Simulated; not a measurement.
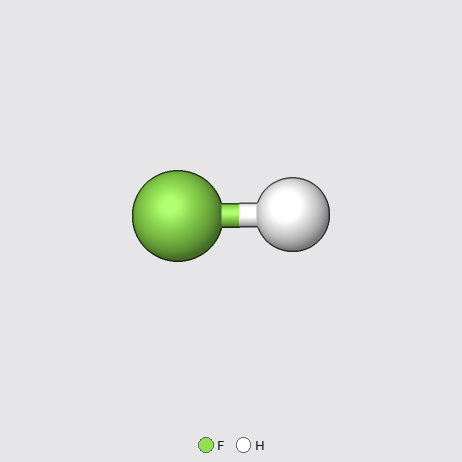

The geometry was computed by an optimisation with PBE0-D4/def2-TZVP. Properties computed with CCSD(T)/CBS estimate, frozen core: CCSD(T) correlation extrapolated from def2-TZVPP and def2-QZVPP.

Q: Estimate the T1 diagnostic.

A: 0.008.
